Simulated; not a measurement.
**Geometry relaxation of HgRuF$_{3}$ (part 1 of 2)**

- system: HgRuF$_{3}$ (Pm-3m, 5 atoms in the cell)
- method: DFT PBE, scalar-relativistic, plane waves, PAW, spin-polarised

The structure was made by swapping elements on the sites of another compound; it need not be a known phase. It belongs to a series of runs on one base structure; here: cubic perovskite type (Pm-3m, No. 221). Figures and captions count atoms from 1; the log counts them from 0 in places.

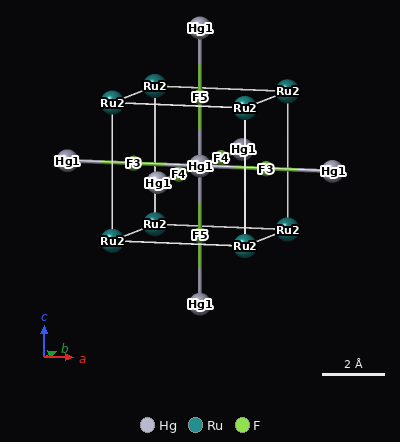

The input geometry (ball-and-stick view of the cell of the calculation, seen slightly off an axis; bonded neighbours outside the cell are drawn too; atoms are numbered from 1 in the order of the input). An atom can appear more than once, as a periodic image.

### The input
```yaml
crystal:
  lattice:
    - [4.5318002207, 0.0, 0.0]
    - [0.0, 4.5318002207, 0.0]
    - [0.0, 0.0, 4.5318002207]
  atoms:
    - { symbol: Hg, position: [0.5, 0.5, 0.5] }
    - { symbol: Ru, position: [0.0, 0.0, 0.0], spin: 3.23 }
    - { symbol: F, position: [0.0, 0.5, 0.5] }
    - { symbol: F, position: [0.5, 0.0, 0.5] }
    - { symbol: F, position: [0.5, 0.5, 0.0] }
basis:
  ecutwfc: 420
kpoints:
  mp_grid: { grid: [8, 8, 8] }
hamiltonian:
  xc: pbe
scf:
  occupations: { method: gaussian, width: 0.1 }
output:
  forces: true
  stress: true
  eigenvalues: true
  populations: true
magnetization:
  spin_polarized: true
relax:
  adjacent_minimum: "off"
  f_tol: 0.01
  max_steps: 80
  cell: { stress_tol: 0.05 }
```

Command:
```bash
dft run input.yaml --threads 1 --pin off --max-ram 2560MiB --backend cpu --events-out ev --progress --plain --runs-dir out
```

### Output
```
Engine: dft, aarch64-unknown-linux-gnu
Pseudopotentials: kind: paw
Pseudopotential: Hg, paw, valence charge 20, recommended cutoff 420 eV (normal), Hg.paw
Pseudopotential: Ru, paw, valence charge 16, recommended cutoff 420 eV (normal), Ru.paw
Pseudopotential: F, paw, valence charge 7, recommended cutoff 420 eV (normal), F.paw
Functional definition: PBE
  parameter kappa = 0.804
  parameter beta = 0.06672455060314922
  exchange = pbe_x(kappa = kappa, mu = beta*pi^2/3)
  correlation = pbe_c(beta = beta)
Crystal: 5 atoms, lattice volume = 93.071 Å³
Basis set: ecut = 420 eV, 1839 PW (Γ), exchange–correlation on 64×64×64 points (8 copies of the dense FFT grid, shifted against one another)
Bands: 37, of which v1, the nominal top of the filled ones, is band 29 counted from 1 (28 counted from 0)
Symmetry: 48 space group operations
Space group: Pm-3m (ITA 221), of the structure as read, at distance tolerance 4.5e-5 Å
Magnetic group: BNS 221.92 (UNI 1594), of the structure as read, at distance tolerance 4.5e-5 Å
k-points: 35 of 512
Non-local potential: Hg, projectors of the file, l = 0: 3, l = 1: 2, l = 2: 2, l = 3: 1
Non-local potential: Ru, projectors of the file, l = 0: 3, l = 1: 2, l = 2: 2, l = 3: 1
Non-local potential: F, projectors of the file, l = 0: 2, l = 1: 2, l = 2: 1
PAW form: soft (Blöchl's): semilocal exchange-correlation on the pseudo side does not see the compensation charge
PAW one-centre angular grid: Hg, 590 points (default); XC on 64 Gauss nodes
PAW one-centre angular grid: Ru, 590 points (default); XC on 64 Gauss nodes
PAW one-centre angular grid: F, 110 points (default); XC on 64 Gauss nodes
Initial density: superposition of atomic densities (chi_scale 0.1, normalization cell, long waves kept (reshape's long-wave potential 0.03 eV rms))
Starting moments: Σ|m| = 3.23 μB on 1 of 5 sites
Initial wavefunctions: pseudopotential atomic-orbital guess
Functional: x = pbe(κ = 0.804, μ = 0.2195149727645171), c = pbe(β = 0.06672455060314922)
SCF iter   1: F=—  HF=-22117.147837 eV  |F-HF|=—  |Δ(HF+E_count)|=         —  Δρ=1.09e-1 (↑9.12e-2 ↓1.09e-1)  dr2=3.61e1  dr2_m=1.35e-1  M=3.025 μB ∫|m|=3.028 μB  β_m=0.30  ethr=3.10e-3  ⟨swp⟩=6.3  Hψ=10143  notcnv=0  defer=16
Mixer restart at iter 1: flushing history
preconditioner: auto → Kerker (q_TF=auto, 2.514 Å⁻¹)  [metal: Δε(μ)=0.005 eV  Ē_g=11.666 eV  σ=0.100 eV  W_gap=0.03  n_scr=26 (ndim 8)  ℏωp=24.6 eV  f_vac=0.060  D(μ)=10.40/eV (n_scr^D=146)]
spin=Collinear: Kerker preconditioning applied to the charge; magnetization (m = ρ↑ − ρ↓) channel mixes plain (no charge-response kernel on spin).
SCF iter   2: F=—  HF=-22111.081113 eV  |F-HF|=—  |Δ(HF+E_count)|=    6.07e0  Δρ=3.42e-2 (↑3.36e-2 ↓3.42e-2)  dr2=4.26e0  dr2_m=1.05e-1  M=3.108 μB ∫|m|=3.115 μB  β_m=0.35  ethr=3.10e-3  ⟨swp⟩=3.0  Hψ=5331  notcnv=0  defer=157
SCF iter   3: F=—  HF=-22110.222764 eV  |F-HF|=—  |Δ(HF+E_count)|=   8.58e-1  Δρ=3.22e-2 (↑1.66e-2 ↓3.22e-2)  dr2=1.12e0  dr2_m=1.97e-1  M=3.203 μB ∫|m|=3.203 μB  β_m=0.66  ethr=3.10e-3  ⟨swp⟩=2.1  Hψ=4792  notcnv=0  defer=158
SCF iter   4: F=—  HF=-22110.248656 eV  |F-HF|=—  |Δ(HF+E_count)|=   2.59e-2  Δρ=8.18e-3 (↑4.77e-3 ↓8.18e-3)  dr2=1.10e-1  dr2_m=7.18e-3  M=3.295 μB ∫|m|=3.297 μB  β_m=0.65  ethr=1.96e-3  ⟨swp⟩=2.8  Hψ=5369  notcnv=0  defer=156
SCF iter   5: F=—  HF=-22110.249572 eV  |F-HF|=—  |Δ(HF+E_count)|=         —  Δρ=3.96e-3 (↑2.00e-3 ↓3.96e-3)  dr2=4.02e-2  dr2_m=2.25e-3  M=3.305 μB ∫|m|=3.307 μB  β_m=0.65  ethr=1.92e-4  ⟨swp⟩=1.7  Hψ=3316  notcnv=0  defer=215
Mixer restart at iter 5: flushing history
SCF iter   6: F=—  HF=-22110.247906 eV  |F-HF|=—  |Δ(HF+E_count)|=   1.67e-3  Δρ=1.55e-3 (↑1.51e-3 ↓1.55e-3)  dr2=1.42e-2  dr2_m=2.65e-4  M=3.300 μB ∫|m|=3.302 μB  β_m=0.81  ethr=7.06e-5  ⟨swp⟩=1.7  Hψ=3168  notcnv=0  defer=237
SCF iter   7: F=—  HF=-22110.246360 eV  |F-HF|=—  |Δ(HF+E_count)|=   1.55e-3  Δρ=1.31e-3 (↑1.15e-3 ↓1.31e-3)  dr2=7.59e-3  dr2_m=8.95e-6  M=3.295 μB ∫|m|=3.297 μB  β_m=0.77  ethr=2.48e-5  ⟨swp⟩=2.2  Hψ=3645  notcnv=0  defer=235
SCF iter   8: F=—  HF=-22110.244641 eV  |F-HF|=—  |Δ(HF+E_count)|=   1.72e-3  Δρ=6.77e-4 (↑3.85e-4 ↓6.77e-4)  dr2=6.82e-4  dr2_m=1.04e-4  M=3.281 μB ∫|m|=3.283 μB  β_m=0.89  ethr=1.33e-5  ⟨swp⟩=2.3  Hψ=3870  notcnv=0  defer=229
SCF iter   9: F=—  HF=-22110.244881 eV  |F-HF|=—  |Δ(HF+E_count)|=   2.39e-4  Δρ=1.23e-4 (↑9.32e-5 ↓1.23e-4)  dr2=4.52e-5  dr2_m=1.93e-6  M=3.273 μB ∫|m|=3.275 μB  β_m=0.94  ethr=1.20e-6  ⟨swp⟩=2.1  Hψ=4111  notcnv=0  defer=229
SCF iter  10: F=—  HF=-22110.245202 eV  |F-HF|=—  |Δ(HF+E_count)|=   3.21e-4  Δρ=4.42e-5 (↑3.58e-5 ↓4.42e-5)  dr2=4.48e-6  dr2_m=2.99e-7  M=3.273 μB ∫|m|=3.274 μB  β_m=0.97  ethr=7.92e-8  ⟨swp⟩=2.0  Hψ=4072  notcnv=0  defer=229
SCF iter  11: F=—  HF=-22110.245209 eV  |F-HF|=—  |Δ(HF+E_count)|=   7.24e-6  Δρ=1.30e-5 (↑1.25e-5 ↓1.30e-5)  dr2=6.99e-7  dr2_m=1.29e-8  M=3.273 μB ∫|m|=3.275 μB  β_m=0.99  ethr=7.87e-9  ⟨swp⟩=2.0  Hψ=4424  notcnv=0  defer=229
SCF iter  12: F=—  HF=-22110.245211 eV  |F-HF|=—  |Δ(HF+E_count)|=   1.23e-6  Δρ=4.65e-6 (↑4.43e-6 ↓4.65e-6)  dr2=7.30e-8  dr2_m=7.59e-10  M=3.273 μB ∫|m|=3.275 μB  β_m=0.99  ethr=1.23e-9  ⟨swp⟩=2.0  Hψ=4420  notcnv=0  defer=229
SCF iter  13: F=-22110.245211 eV  HF=-22110.245211 eV  |F-HF|=3.92e-9  |Δ(HF+E_count)|=   1.88e-7  Δρ=1.71e-6 (↑1.10e-6 ↓1.71e-6)  dr2=6.08e-9  dr2_m=4.61e-10  M=3.273 μB ∫|m|=3.275 μB  ethr=1.28e-10  ⟨swp⟩=8.7  Hψ=10888  notcnv=0
SCF 1 converged in 13 iterations: F = -22110.245211 eV  dr2 = 6.08e-9
  greatest PAW one-centre occupation: 1.002 electrons in one spin orbital (limit 2), on the Ru atom at site 1 (counted from 0), in its partial waves of l = 0
relax step   1: F+E_penalty+E_count = -22110.24521071 eV  Δ(F+E_penalty+E_count) = +0.000e0 eV  max|allowed force component| = 2.850e-28 eV/Å  Δτ_max = 0.0000 Å  P = +0.375 GPa  Ω = 93.071 Å³  (13 SCF iters, dr2 threshold 1.00e-7 eV, accepted)
Crystal: 5 atoms, lattice volume = 93.678 Å³
Initial density: handed on by an earlier stage of this run
Starting moments: Σ|m| = 3.23 μB on 1 of 5 sites; this step starts from the density that it was given
Initial wavefunctions: those handed on with the density
iter 1 solved again at ethr=1.46e-6 eV; its pass at ethr=3.10e-3 eV (dr2=8.33e-4 eV) is discarded
SCF iter   1: F=—  HF=-22110.244426 eV  |F-HF|=—  |Δ(HF+E_count)|=         —  Δρ=4.81e-4 (↑3.37e-4 ↓4.81e-4)  dr2=6.75e-4  dr2_m=3.17e-5  M=3.275 μB ∫|m|=3.276 μB  β_m=0.65  ethr=1.46e-6  ⟨swp⟩=2.1  Hψ=11444  notcnv=0
preconditioner: auto → Kerker (q_TF=auto, 2.314 Å⁻¹)  [metal: Δε(μ)=0.005 eV  Ē_g=11.834 eV  σ=0.100 eV  W_gap=0.03  n_scr=18 (ndim 8)  ℏωp=24.6 eV  f_vac=0.079  D(μ)=3.50/eV (n_scr^D=26)]
spin=Collinear: Kerker preconditioning applied to the charge; magnetization (m = ρ↑ − ρ↓) channel mixes plain (no charge-response kernel on spin).
SCF iter   2: F=—  HF=-22110.244295 eV  |F-HF|=—  |Δ(HF+E_count)|=   1.31e-4  Δρ=2.75e-4 (↑2.58e-4 ↓2.75e-4)  dr2=1.19e-4  dr2_m=7.01e-6  M=3.275 μB ∫|m|=3.277 μB  β_m=0.47  ethr=1.18e-6  ⟨swp⟩=2.0  Hψ=3586  notcnv=0
SCF iter   3: F=—  HF=-22110.244270 eV  |F-HF|=—  |Δ(HF+E_count)|=   2.43e-5  Δρ=1.19e-4 (↑9.90e-5 ↓1.19e-4)  dr2=4.03e-5  dr2_m=2.88e-6  M=3.275 μB ∫|m|=3.277 μB  β_m=0.62  ethr=2.08e-7  ⟨swp⟩=2.0  Hψ=3747  notcnv=0
SCF iter   4: F=—  HF=-22110.244259 eV  |F-HF|=—  |Δ(HF+E_count)|=   1.08e-5  Δρ=3.91e-5 (↑3.91e-5 ↓3.47e-5)  dr2=5.28e-6  dr2_m=8.87e-8  M=3.275 μB ∫|m|=3.277 μB  β_m=0.73  ethr=7.06e-8  ⟨swp⟩=2.0  Hψ=2839  notcnv=0
SCF iter   5: F=—  HF=-22110.244260 eV  |F-HF|=—  |Δ(HF+E_count)|=   2.15e-7  Δρ=1.40e-5 (↑1.09e-5 ↓1.40e-5)  dr2=2.96e-7  dr2_m=3.96e-8  M=3.275 μB ∫|m|=3.276 μB  β_m=0.87  ethr=9.25e-9  ⟨swp⟩=2.2  Hψ=3740  notcnv=0
SCF iter   6: F=—  HF=-22110.244261 eV  |F-HF|=—  |Δ(HF+E_count)|=   1.32e-6  Δρ=9.27e-6 (↑3.88e-6 ↓9.27e-6)  dr2=1.55e-7  dr2_m=1.99e-8  M=3.274 μB ∫|m|=3.276 μB  β_m=0.93  ethr=5.19e-10  ⟨swp⟩=2.0  Hψ=4353  notcnv=0
SCF iter   7: F=-22110.244261 eV  HF=-22110.244261 eV  |F-HF|=1.87e-7  |Δ(HF+E_count)|=   3.04e-7  Δρ=9.58e-6 (↑4.07e-6 ↓9.58e-6)  dr2=2.23e-7  dr2_m=2.34e-8  M=3.274 μB ∫|m|=3.275 μB  ethr=2.73e-10  ⟨swp⟩=2.0  Hψ=9121  notcnv=0
SCF 2 converged in 7 iterations: F = -22110.244261 eV  dr2 = 2.23e-7
relax step   2: F+E_penalty+E_count = -22110.24426109 eV  Δ(F+E_penalty+E_count) = +9.496e-4 eV  max|allowed force component| = 2.493e-29 eV/Å  Δτ_max = 0.0000 Å  P = -0.029 GPa  Ω = 93.678 Å³  energy of the carried Pulay correction = -1.603e-3 eV  (7 SCF iters, dr2 threshold 3.52e-7 eV, accepted)
Initial wavefunctions: pseudopotential atomic-orbital guess (no wavefunctions were taken with the density)
iter 1 solved again at ethr=1.72e-7 eV; its pass at ethr=3.10e-3 eV (dr2=9.81e-5 eV) is discarded
SCF iter   1: F=—  HF=-22110.245210 eV  |F-HF|=—  |Δ(HF+E_count)|=         —  Δρ=9.33e-5 (↑9.33e-5 ↓9.15e-5)  dr2=1.18e-6  dr2_m=6.39e-8  M=3.274 μB ∫|m|=3.276 μB  β_m=0.65  ethr=1.72e-7  ⟨swp⟩=3.0  Hψ=16792  notcnv=0
preconditioner: auto → Kerker (q_TF=auto, 2.314 Å⁻¹)  [metal: Δε(μ)=0.005 eV  Ē_g=11.829 eV  σ=0.100 eV  W_gap=0.03  n_scr=18 (ndim 8)  ℏωp=24.6 eV  f_vac=0.078  D(μ)=3.50/eV (n_scr^D=26)]
spin=Collinear: Kerker preconditioning applied to the charge; magnetization (m = ρ↑ − ρ↓) channel mixes plain (no charge-response kernel on spin).
SCF iter   2: F=—  HF=-22110.245791 eV  |F-HF|=—  |Δ(HF+E_count)|=   5.81e-4  Δρ=3.47e-5 (↑3.47e-5 ↓3.43e-5)  dr2=6.43e-7  dr2_m=1.28e-8  M=3.274 μB ∫|m|=3.275 μB  β_m=0.49  ethr=2.07e-9  ⟨swp⟩=2.0  Hψ=4188  notcnv=0
SCF iter   3: F=—  HF=-22110.245844 eV  |F-HF|=—  |Δ(HF+E_count)|=   5.36e-5  Δρ=2.06e-5 (↑2.06e-5 ↓2.04e-5)  dr2=9.73e-8  dr2_m=5.21e-9  M=3.274 μB ∫|m|=3.275 μB  β_m=0.63  ethr=1.13e-9  ⟨swp⟩=2.1  Hψ=3620  notcnv=0
SCF iter   4: F=—  HF=-22110.245878 eV  |F-HF|=—  |Δ(HF+E_count)|=   3.33e-5  Δρ=2.83e-6 (↑2.76e-6 ↓2.83e-6)  dr2=1.86e-8  dr2_m=3.22e-10  M=3.274 μB ∫|m|=3.275 μB  β_m=0.81  ethr=1.71e-10  ⟨swp⟩=2.0  Hψ=4021  notcnv=0
SCF iter   5: F=—  HF=-22110.245878 eV  |F-HF|=—  |Δ(HF+E_count)|=   4.61e-7  Δρ=6.95e-7 (↑5.26e-7 ↓6.95e-7)  dr2=1.69e-9  dr2_m=6.69e-11  M=3.274 μB ∫|m|=3.275 μB  β_m=0.91  ethr=3.26e-11  ⟨swp⟩=2.0  Hψ=3638  notcnv=0
SCF iter   6: F=—  HF=-22110.245858 eV  |F-HF|=—  |Δ(HF+E_count)|=   1.99e-5  Δρ=9.01e-7 (↑5.27e-7 ↓9.01e-7)  dr2=1.49e-9  dr2_m=8.16e-11  M=3.274 μB ∫|m|=3.275 μB  β_m=0.95  ethr=2.96e-12  ⟨swp⟩=2.8  Hψ=5118  notcnv=0
SCF iter   7: F=—  HF=-22110.245858 eV  |F-HF|=—  |Δ(HF+E_count)|=   1.80e-9  Δρ=3.24e-7 (↑2.20e-7 ↓3.24e-7)  dr2=2.42e-10  dr2_m=1.30e-11  M=3.274 μB ∫|m|=3.276 μB  β_m=0.95  ethr=2.61e-12  ⟨swp⟩=2.0  Hψ=3809  notcnv=0
SCF iter   8: F=—  HF=-22110.245858 eV  |F-HF|=—  |Δ(HF+E_count)|=  1.16e-10  Δρ=1.21e-7 (↑8.76e-8 ↓1.21e-7)  dr2=1.81e-11  dr2_m=2.30e-12  M=3.274 μB ∫|m|=3.276 μB  β_m=0.96  ethr=1.00e-12  ⟨swp⟩=2.1  Hψ=3441  notcnv=0
SCF iter   9: F=-22110.245858 eV  HF=-22110.245858 eV  |F-HF|=1.09e-11  |Δ(HF+E_count)|=  5.09e-11  Δρ=9.18e-8 (↑5.74e-8 ↓9.18e-8)  dr2=1.51e-11  dr2_m=6.80e-13  M=3.274 μB ∫|m|=3.276 μB  ethr=1.00e-12  ⟨swp⟩=2.3  Hψ=7328  notcnv=0
SCF 3 converged in 9 iterations: F = -22110.245858 eV  dr2 = 1.51e-11
relax step   3: F+E_penalty+E_count = -22110.24585813 eV  Δ(F+E_penalty+E_count) = -1.597e-3 eV  max|allowed force component| = 1.199e-29 eV/Å  Δτ_max = 0.0000 Å  P = +0.005 GPa  Ω = 93.678 Å³  stress off target by 4.76e-3 GPa  SCF on the basis re-selected at this cell (its energy is not comparable with the rows above)  (9 SCF iters)
```

Run time: the PBE cell relaxation behind this (5 atoms in its input) took 44 s on one thread of Arm Neoverse V2, with a peak memory of 0.49 GiB. The host was shared with other jobs. The program was a development build.
